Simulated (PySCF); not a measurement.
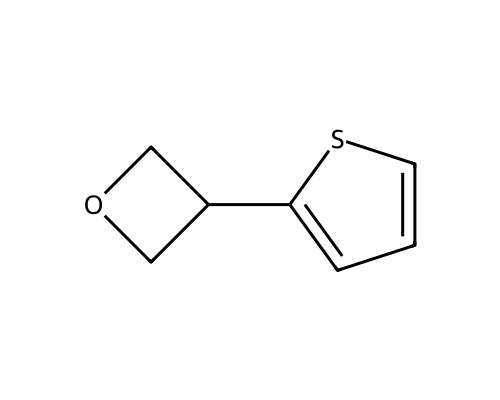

Structural formula above. The computed structure is the end point of a PBE0-D3(BJ)/def2-SVP optimisation. No frequency run is at hand to confirm it as a minimum.

What does the molecule look like in three dimensions?

It has 17 atoms: 7 carbon, 8 hydrogen, 1 oxygen and 1 sulfur (C₇H₈OS). As SMILES it reads `c1csc(C2COC2)c1`. Independent rings (smallest set): 1 of 4 members, 1 of 5 members, 1 of them aromatic. Among its groups: ether. The point group is Cs. Coordination, clear cases only: 4 C trigonal planar; 1 S bent; 1 O bent.

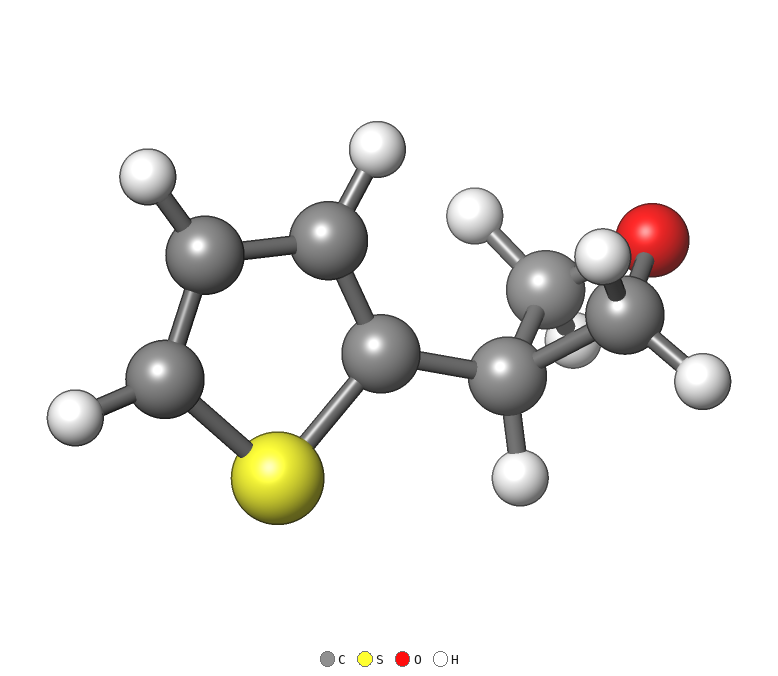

Run time: the PBE0-D3(BJ)/def2-SVP geometry optimisation behind this (17 atoms in its input) took 3.5 min on one thread (processor not recorded).
